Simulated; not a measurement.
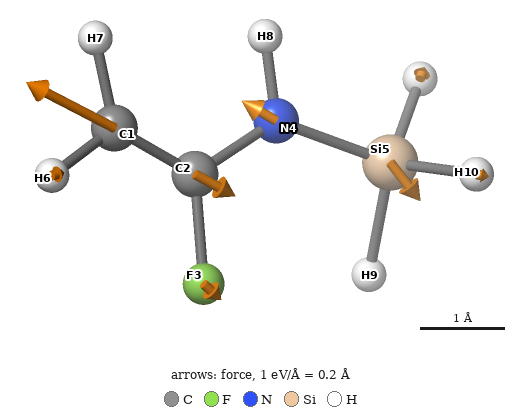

Starting geometry of C2H6FNSi (coarse preliminary run) with the computed forces as orange arrows. A ball-and-stick model, seen from a free direction.

The start comes from a force field.

Theory: RKS PBE-D4/def2-SVP. Set-up: force threshold 0.03 eV/Å; at most 200 steps.

**Is this structure relaxed? If not, where do the atoms go?**

It isn't relaxed: the largest force vector, on a C atom, is 6.72 eV/Å. The final displacements have little in common with the starting forces (cosine between the two patterns 0.17). After 8 geometry steps the energy has fallen by 65.3 kJ/mol. The largest force component goes from 5.9 to 0.011 eV/Å. The largest move after the best rigid fit is that of the F atom, 0.40 Å. By element the largest moves are F 0.40 Å, H 0.39 Å, N 0.16 Å, C 0.14 Å, Si 0.09 Å. Among the contacts that change: N–Si 1.658 → 1.770 Å, C–C 1.274 → 1.348 Å, H–Si 1.450 → 1.501 Å, C–H 1.125 → 1.096 Å. Bond angles that change, for instance: C–N–Si 134.0° → 124.8°, F–C–N 117.9° → 109.7°, H–C–H 112.3° → 119.7°. Among other motions, groups turn about N–Si by about 25°. The run took roughly 50 core-seconds on a shared host.
